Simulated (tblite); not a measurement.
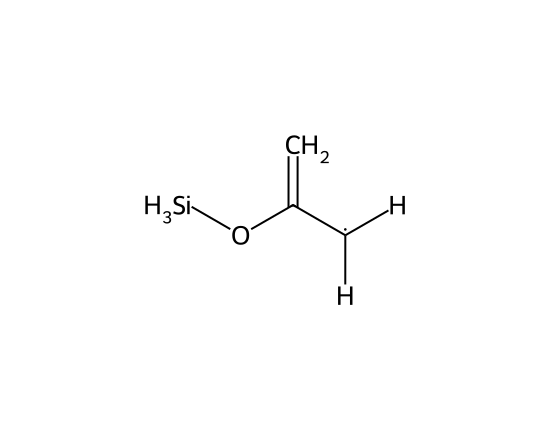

Figure made from data computed with tblite.

A structural formula. State: neutral, doublet.

### Write the SMILES.

[CH2]C(=C)O[SiH3]

### Give the formula, hydrogens included.

C3H7OSi.

### An optimisation with GFN2-xTB gave a structure of which point group?

Cs. Other conformers may differ.

Cost: the GFN2-xTB harmonic vibrations run behind this (12 atoms in its input) took 0.24 s of wall time on one thread of Arm Neoverse V1, with a peak memory of 0.18 GiB. The host was shared, so the time is rough.
